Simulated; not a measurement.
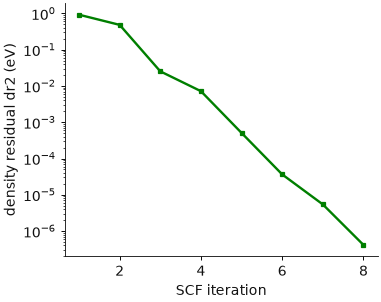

The plot shows the SCF iterations of a calculation: density residual dr2.

CaLa$_{3}$ (4 atoms in the cell), run with an electronic-structure code.

```
crystal:
  lattice:
    - [5.3319054472, 0.0, 0.0]
    - [0.0, 5.3319054472, 0.0]
    - [0.0, 0.0, 5.3319054472]
  atoms:
    - { symbol: Ca, position: [0.0, 0.0, 0.0] }
    - { symbol: La, position: [0.0, 0.5, 0.5] }
    - { symbol: La, position: [0.5, 0.0, 0.5] }
    - { symbol: La, position: [0.5, 0.5, 0.0] }
basis:
  ecutwfc: 500
kpoints:
  mp_grid: { grid: [10, 10, 10] }
hamiltonian:
  xc: r2scan
  pseudopotentials: { kind: paw_fr }
scf:
  occupations: { method: gaussian, width: 0.1 }
output:
  forces: true
  eigenvalues: true
  stress: true
magnetization:
  noncollinear: true
  spin_orbit: true
```

Launched with:
```bash
dft run input.yaml --threads 1 --pin off --max-ram 2560MiB --backend cpu --events-out ev --progress --plain --runs-dir out
```

**How did this run end?**

It was still iterating, at step 8, when the time limit ended it. The residual is still falling at the last step (down to 4 × 10⁻⁷).

**What is the residual at the start and at the end?**

It starts near 0.9 and ends near 4 × 10⁻⁷ eV.

Time and hardware: the run behind this (4 atoms in its input) was stopped at its time limit after 2.9 min of wall time on one thread of Arm Neoverse V2, with a peak memory of 1.4 GiB. The host was shared with other jobs. The program was a development build.
